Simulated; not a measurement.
# Rb2MgTe2Au2: a short molecular-dynamics run

A trajectory of Rb2MgTe2Au2, a defect cell with 7 atoms that was not relaxed first: 20 steps of 1 fs under a Langevin thermostat and barostat at 600 K and 10 GPa.

Method: DFT RPBE, plane waves, PAW, scalar-relativistic, no spin polarisation.

## (1) The system as given

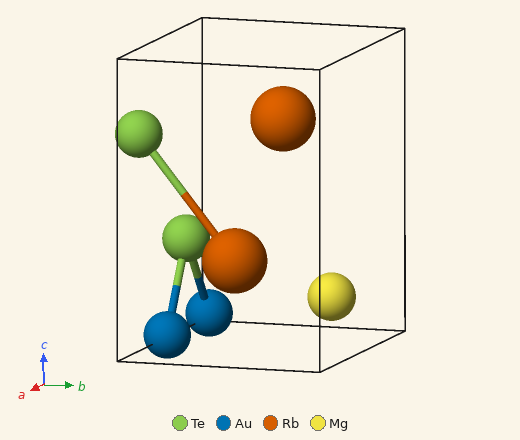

Start, viewed slightly off an axis; tellurium green, gold blue, rubidium orange, magnesium yellow. Each atom of the cell is drawn once.

Coordinates:

```xyz
7
Lattice="6.0053 -0.0214 0.0106 -0.0183 5.2050 0.0238 0.0129 0.0338 7.4459" Properties=species:S:1:pos:R:3 pbc="T T T"
Te    1.5831    0.0995    2.1675
Te    4.5630    5.1869    5.2659
Au    5.9313    0.0615    0.0579
Au    2.9093    0.0829    0.0179
Rb    1.5644    2.6041    5.2448
Rb    4.7218    2.4836    2.2844
Mg    1.0019    3.6288    0.8321
```

## (2) Molecular dynamics

The input, input.yaml:

```yaml
crystal:
  lattice:
    - [6.005325, -0.021404, 0.010625]
    - [-0.01831, 5.204994, 0.023835]
    - [0.012897, 0.033818, 7.445871]
  atoms:
    - { symbol: Te, position: [0.263054, 0.018307, 0.290666] }
    - { symbol: Te, position: [0.761344, 0.995082, 0.702952] }
    - { symbol: Au, position: [0.987713, 0.015842, 0.006315] }
    - { symbol: Au, position: [0.484497, 0.0179, 0.001656] }
    - { symbol: Rb, position: [0.260505, 0.496822, 0.702427] }
    - { symbol: Rb, position: [0.787081, 0.47842, 0.304145] }
    - { symbol: Mg, position: [0.168723, 0.697151, 0.109277] }
kpoints:
  mp_grid: { grid: [3, 3, 2] }
magnetization:
  spin_polarized: false
scf:
  occupations: { method: gaussian, width: 0.01 }
hamiltonian:
  pseudopotentials: { kind: paw }
  xc: rpbe
basis:
  ecutwfc: 420
md:
  timestep: 1.0
  n_steps: 20
  ensemble: npt_langevin
  temperature: 600.0
  initial_velocities: maxwell_boltzmann
  seed: 912067
  pressure: 10.0
```

On the command line:

```sh
> dft run input.yaml --threads 2 --pin off --max-ram 2560MiB --backend cpu --events-out ev --progress --plain --runs-dir out
```

Output, shortened:

```text
Warning: md: disabling space-group detection — thermal motion breaks the input geometry's symmetry, so no spatial operation reduces the k-mesh or symmetrises the density; time reversal is kept, so that k and −k are solved as one point where they differ and the mesh holds both, and exact [...]
Warning: RAYON_NUM_THREADS=2 ignored (pool sized by the plan → 2); use --threads N
[...]
Pseudopotentials: kind: paw
Pseudopotential: Te, paw, valence charge 16, recommended cutoff 420 eV (normal), Te.paw
Pseudopotential: Au, paw, valence charge 19, recommended cutoff 420 eV (normal), Au.paw
Pseudopotential: Rb, paw, valence charge 9, recommended cutoff 420 eV (normal), Rb.paw
Pseudopotential: Mg, paw, valence charge 10, recommended cutoff 420 eV (normal), Mg.paw
Functional definition: RPBE
[...]
Crystal: 7 atoms, lattice volume = 232.732 Å³
Basis set: ecut = 420 eV (smoothed over ±3.0 %; plane waves to 437.0 eV, density to 1747.9 eV), 4841 PW (Γ), exchange–correlation on 90×72×108 points (8 copies of the dense FFT grid, shifted against one another)
Bands: 59, of which v1, the nominal top of the filled ones, is band 49 counted from 1 (48 counted from 0)
Symmetry: 1 space group operations
k-points: 10 of 18 (time reversal used)
[...]
SCF iter   1: F=—  HF=-48778.582934 eV  |F-HF|=—  |Δ(HF+E_count)|=         —  Δρ=5.70e-3  dr2=1.86e-1  ethr=1.77e-3  ⟨swp⟩=8.2  Hψ=2566  notcnv=0  defer=1
[...]
md step     0: t =     0.00 fs  T =   514.3 K  F+E_penalty+E_count = -48778.55246777 eV  E_kin = 0.465336 eV  conserved = -48763.84291314 eV  P_inst = 10.2034 GPa  V = 232.7322 Å³  selection 1  (18 SCF iters)
Crystal: 7 atoms, lattice volume = 232.739 Å³
[...]
SCF iter   8: F=—  HF=-48778.525694 eV  |F-HF|=—  |Δ(HF+E_count)|=   1.65e-8  Δρ=5.94e-6  dr2=2.61e-7  ethr=6.35e-10  ⟨swp⟩=2.0  Hψ=720  notcnv=0
```

## (3) The output, continued

Output, continued, shortened:

```text
SCF iter   9: F=—  HF=-48778.525694 eV  |F-HF|=—  |Δ(HF+E_count)|=   2.06e-8  Δρ=3.29e-6  dr2=7.82e-8  ethr=2.66e-10  ⟨swp⟩=2.0  Hψ=962  notcnv=0
[...]
md step     1: t =     1.00 fs  T =   451.5 K  F+E_penalty+E_count = -48778.52569352 eV  E_kin = 0.408499 eV  conserved = -48763.84280018 eV  P_inst = 10.2234 GPa  V = 232.7390 Å³  selection 1  (11 SCF iters)
[...]
md step     6: t =     6.00 fs  T =  1137.0 K  F+E_penalty+E_count = -48779.01100211 eV  E_kin = 1.028790 eV  conserved = -48763.84419251 eV  P_inst = 9.6890 GPa  V = 232.8592 Å³  selection 1  (7 SCF iters)
[...]
md step    11: t =    11.00 fs  T =  2117.1 K  F+E_penalty+E_count = -48780.13441206 eV  E_kin = 1.915606 eV  conserved = -48763.84600721 eV  P_inst = 7.8720 GPa  V = 234.8525 Å³  selection 1  (11 SCF iters)
[...]
  atom   3  Au    -0.10540638     0.97559163    -0.24411611
  atom   4  Au     0.67299976    -0.13773911    -0.73922065
  atom   5  Rb     0.14176066     0.03134353    -0.66215268
  atom   6  Rb    -1.04000764    -0.00440148     0.64496238
  atom   7  Mg     0.89431521    -1.43245593    -0.27682464
[...]
--- Stress (GPa, compression-positive) ---
        4.111989      -0.377606      -0.640714
       -0.377606       3.570327       0.427185
       -0.640714       0.427185       6.327428
  P = ⅓ Tr σ = 4.6699 GPa (46.699 kbar)
--- MD trajectory: 20 steps, t = 0.0 → 20.0 fs ---
  final state: T = 2986.6 K   F+E_penalty+E_count = -48781.32480896 eV   E_kin = 2.702359 eV
  conserved energy: peak-to-peak 3.243e-3 eV (4.633e-4 eV/atom) over 20.0 fs
  cell: V = 233.7026 Å³ at the end; means of 21 rows, the approach among them: V = 233.9932 Å³, P_inst = 8.2342 GPa
  mean static stress (GPa): xx 5.7607  yy 8.4212  zz 8.3008  yz 0.9042  xz 0.8054  xy -0.7071
  the result is of one more SCF, on plane waves selected at the last cell: its energy does not rank with the rows'
```

It took 2.3 min on 2 threads of Arm Neoverse V2, shared host; peak memory 0.63 GiB.

## (4) The trajectory

One step in 2; energies are changes from step 0; msd is the mean square displacement from the start, the centre of mass held:

| time (fs) | T (K) | potential energy change (meV/atom) | conserved energy change (meV/atom) | volume (Å³/atom) | pressure (GPa) | msd Mg (Å²) | msd Rb (Å²) | msd Te (Å²) | msd Au (Å²) |
| --- | --- | --- | --- | --- | --- | --- | --- | --- | --- |
| 0.0 | 514 | 0.0 | 0.00 | 33.25 | 10.2 | 0.000 | 0.000 | 0.000 | 0.000 |
| 2.0 | 497 | 1.6 | 0.01 | 33.25 | 10.2 | 0.000 | 0.000 | 0.000 | 0.000 |
| 4.0 | 767 | -19.5 | -0.06 | 33.23 | 10.1 | 0.000 | 0.000 | 0.000 | 0.000 |
| 6.0 | 1137 | -65.5 | -0.18 | 33.27 | 9.7 | 0.002 | 0.001 | 0.000 | 0.000 |
| 8.0 | 1603 | -127.5 | -0.33 | 33.36 | 9.1 | 0.007 | 0.002 | 0.001 | 0.000 |
| 10.0 | 1929 | -193.8 | -0.42 | 33.49 | 8.3 | 0.017 | 0.003 | 0.001 | 0.001 |
| 12.0 | 2289 | -256.2 | -0.45 | 33.61 | 7.5 | 0.035 | 0.004 | 0.002 | 0.001 |
| 14.0 | 2544 | -306.8 | -0.39 | 33.65 | 6.9 | 0.061 | 0.005 | 0.003 | 0.002 |
| 16.0 | 2638 | -345.6 | -0.35 | 33.62 | 6.5 | 0.097 | 0.007 | 0.004 | 0.003 |
| 18.0 | 2832 | -374.5 | -0.33 | 33.53 | 6.1 | 0.140 | 0.009 | 0.005 | 0.004 |
| 20.0 | 2987 | -396.0 | -0.32 | 33.39 | 5.9 | 0.197 | 0.011 | 0.006 | 0.005 |

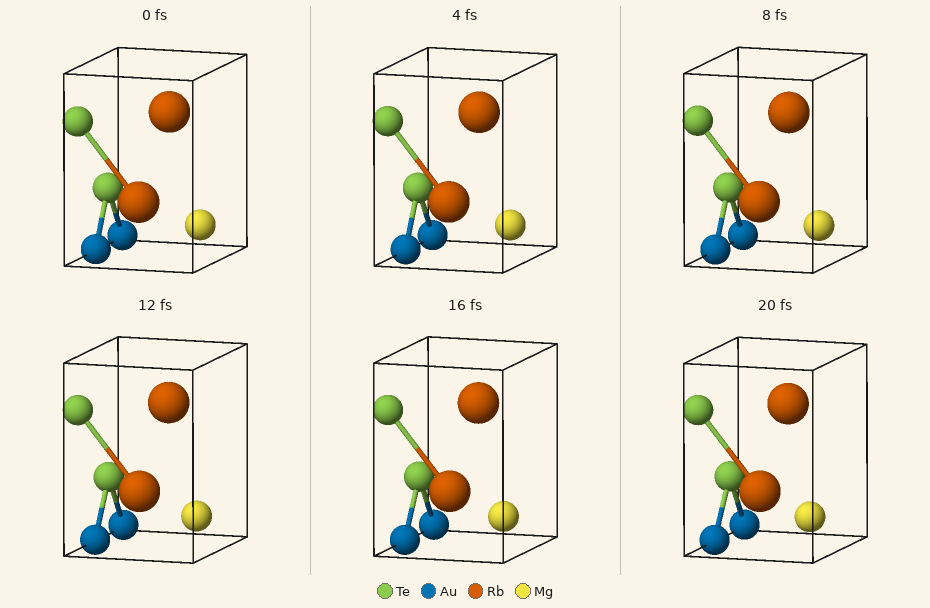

Six frames of the run, seen slightly off an axis. Each atom of the cell is drawn once. Atoms are followed across the cell's faces. Sticks are the contacts of the first frame, kept unless stretched by 40 %.

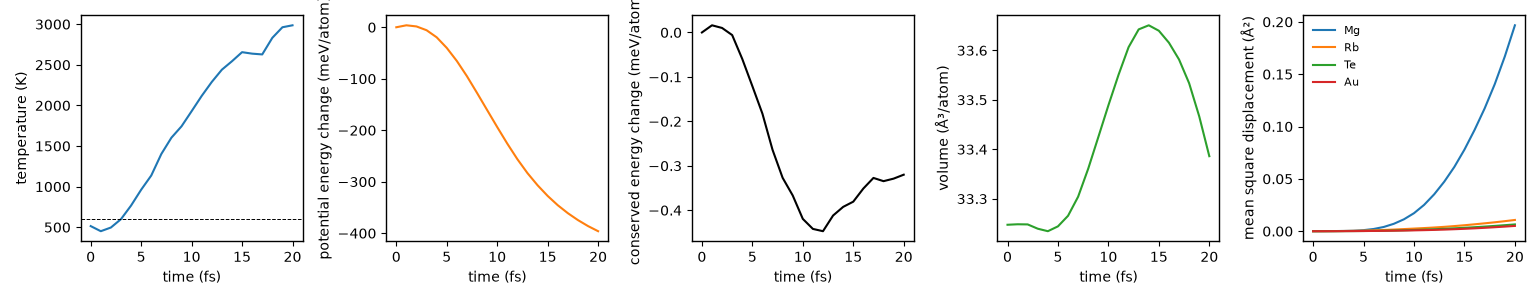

Traces against time; each panel has its own scale. The dashed line is the set temperature.

## (5) Frames from the trajectory

Positions (Å) and forces (eV/Å):

```xyz
7
Lattice="6.005 -0.021 0.011 -0.018 5.205 0.024 0.013 0.034 7.446" Properties=species:S:1:pos:R:3:forces:R:3 pbc="T T T" time_fs=2.0 T=497 dE=0.0112
Te    1.584    0.103    2.168    1.246    4.662    5.635
Te    4.564    5.188    5.272   -0.601    0.156   -0.021
Au    5.934    0.065    0.060   -3.062    4.478   -2.112
Au    2.910    0.080    0.015    1.660    0.068   -1.629
Rb    1.562    2.596    5.237    0.124   -0.093   -0.544
Rb    4.716    2.486    2.287   -1.068   -0.175    0.591
Mg    0.992    3.633    0.831    1.701   -9.096   -1.920
7
Lattice="6.005 -0.021 0.011 -0.018 5.205 0.024 0.013 0.034 7.446" Properties=species:S:1:pos:R:3:forces:R:3 pbc="T T T" time_fs=5.0 T=962 dE=-0.2805
Te    1.588    0.111    2.171    1.093    4.095    5.099
Te    4.564    5.190    5.282   -0.578    0.136   -0.066
Au    5.936    0.072    0.063   -2.871    4.395   -1.955
Au    2.913    0.074    0.010    1.545    0.043   -1.526
Rb    1.559    2.587    5.225    0.129   -0.078   -0.531
Rb    4.706    2.490    2.294   -1.064   -0.168    0.589
Mg    0.981    3.612    0.818    1.745   -8.423   -1.611
7
Lattice="6.012 -0.021 0.011 -0.018 5.211 0.024 0.013 0.034 7.454" Properties=species:S:1:pos:R:3:forces:R:3 pbc="T T T" time_fs=8.0 T=1603 dE=-0.8925
Te    1.597    0.124    2.181    0.789    3.155    4.154
Te    4.568    5.198    5.297   -0.542    0.116   -0.080
Au    5.944    0.082    0.068   -2.348    3.842   -1.575
Au    2.920    0.070    0.004    1.357    0.003   -1.366
Rb    1.557    2.579    5.218    0.134   -0.062   -0.537
Rb    4.701    2.495    2.302   -1.056   -0.149    0.599
Mg    0.976    3.565    0.799    1.667   -6.905   -1.196
7
Lattice="6.020 -0.021 0.011 -0.018 5.218 0.024 0.013 0.034 7.464" Properties=species:S:1:pos:R:3:forces:R:3 pbc="T T T" time_fs=10.0 T=1929 dE=-1.3565
Te    1.605    0.135    2.192    0.572    2.526    3.482
Te    4.574    5.207    5.309   -0.524    0.102   -0.079
Au    5.951    0.090    0.071   -1.886    3.281   -1.266
Au    2.927    0.067    0.002    1.217   -0.024   -1.249
Rb    1.557    2.575    5.216    0.135   -0.049   -0.546
Rb    4.700    2.500    2.307   -1.053   -0.133    0.611
Mg    0.979    3.523    0.788    1.539   -5.702   -0.953
7
Lattice="6.027 -0.021 0.011 -0.018 5.224 0.024 0.013 0.034 7.473" Properties=species:S:1:pos:R:3:forces:R:3 pbc="T T T" time_fs=12.0 T=2289 dE=-1.7936
Te    1.612    0.146    2.204    0.367    1.954    2.881
Te    4.578    5.215    5.320   -0.511    0.085   -0.081
Au    5.956    0.100    0.073   -1.407    2.685   -0.977
Au    2.933    0.064   -0.001    1.080   -0.051   -1.126
Rb    1.557    2.572    5.215    0.135   -0.039   -0.568
Rb    4.698    2.506    2.312   -1.052   -0.116    0.618
Mg    0.983    3.471    0.775    1.389   -4.518   -0.748
7
Lattice="6.029 -0.021 0.011 -0.018 5.225 0.024 0.013 0.034 7.475" Properties=species:S:1:pos:R:3:forces:R:3 pbc="T T T" time_fs=15.0 T=2656 dE=-2.2929
Te    1.619    0.162    2.220    0.128    1.300    2.212
Te    4.577    5.219    5.326   -0.500    0.053   -0.100
Au    5.955    0.116    0.078   -0.802    1.901   -0.647
Au    2.938    0.057   -0.004    0.919   -0.086   -0.968
Rb    1.552    2.564    5.203    0.135   -0.018   -0.600
Rb    4.687    2.510    2.314   -1.056   -0.083    0.628
Mg    0.991    3.382    0.761    1.175   -3.067   -0.526
7
Lattice="6.023 -0.021 0.011 -0.018 5.220 0.024 0.013 0.034 7.467" Properties=species:S:1:pos:R:3:forces:R:3 pbc="T T T" time_fs=18.0 T=2832 dE=-2.6212
Te    1.623    0.179    2.230   -0.031    0.827    1.727
Te    4.571    5.215    5.325   -0.478    0.021   -0.148
Au    5.947    0.134    0.082   -0.350    1.303   -0.397
Au    2.940    0.049   -0.006    0.773   -0.118   -0.825
Rb    1.547    2.551    5.185    0.137    0.010   -0.632
Rb    4.668    2.510    2.312   -1.054   -0.041    0.641
Mg    1.000    3.285    0.748    1.003   -2.002   -0.367
7
Lattice="6.014 -0.021 0.011 -0.018 5.212 0.024 0.013 0.034 7.456" Properties=species:S:1:pos:R:3:forces:R:3 pbc="T T T" time_fs=20.0 T=2987 dE=-2.7723
Te    1.624    0.191    2.236   -0.107    0.568    1.467
Te    4.564    5.208    5.321   -0.457    0.000   -0.190
Au    5.937    0.146    0.085   -0.105    0.976   -0.244
Au    2.940    0.043   -0.007    0.673   -0.138   -0.739
Rb    1.542    2.540    5.168    0.142    0.031   -0.662
Rb    4.651    2.509    2.308   -1.040   -0.004    0.645
Mg    1.009    3.213    0.736    0.894   -1.432   -0.277
```

## (6) What came out

```
                              quantity                                      value
                                length                           20 steps of 1 fs
      temperature, first and last step                             514 and 2987 K
              temperature, second half           mean 2547 K, from 1929 to 2987 K
         potential energy, second half               -314 meV/atom from the start
largest change of the conserved energy                              0.45 meV/atom
           volume, first and last step                    33.25 and 33.39 Å³/atom
 mean square displacement, second half  Mg 0.089, Rb 0.006, Te 0.003, Au 0.003 Å²
```

Against a set 600 K the second half averages 2547 K, going from 1929 to 2987 K over that half. The conserved energy strays from its start by at most 0.45 meV/atom, 0.2 % of the mean kinetic energy, which is good for a step of 1 fs. The farthest move is 0.44 Å, and the typical spacing of atoms 2.5 Å: no atom has changed site so far. The volume changes by +0.4 % from first to last step, and is still moving at the end, so it is no equilibrium value. Settings off the usual here: scf.occupations.method, scf.occupations.width, hamiltonian.xc. A run of 20 fs with 7 atoms shows the motion but fixes no equilibrium value.
